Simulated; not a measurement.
# Layer-resolved density of states of Ba/Os(0001)

The density of states of Ba/Os(0001), projected onto the atoms of each layer (RPBE, 7 × 7 k-points in the plane). Symbols along the top name the layers, the dashed line is the Fermi level. The brightest or darkest 1 % of values share one colour.

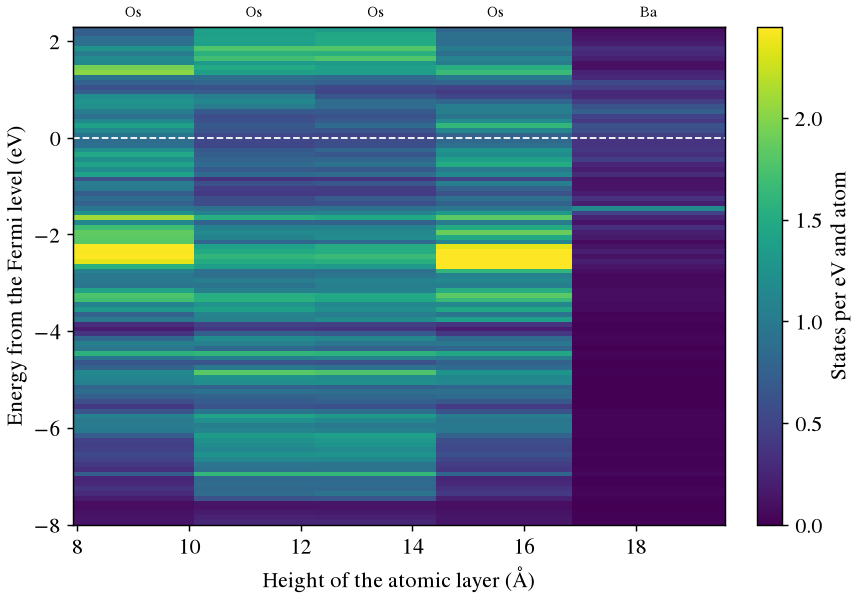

The filled Ba states in this window gather around −1.6 eV: 46 % of them lie within 0.75 eV of it. Within 1 eV of the Fermi level the Os layer at 9.0 Å has the most states, 1.11 per eV and atom, and the Ba layer at 18.2 Å (one atom a cell, where full layers have four) the fewest, 0.39. There is one Ba atom to 26.0 Å² of surface. Ba sits on the upper face alone, at bridge sites; whether it would rather sit elsewhere isn't told here. The lower face is bare. Only some of the empty bands were computed, so the map stops below the last of them and may lack states near its top. Spin–orbit coupling is left out.

Measured cost: 9.8 min on 4 threads of Intel Xeon 6975P-C (Granite Rapids), shared host (relaxation of atoms and DOS, RPBE, BaOs16, 17 atoms, k-mesh 7×7×1, cutoff 420 eV).
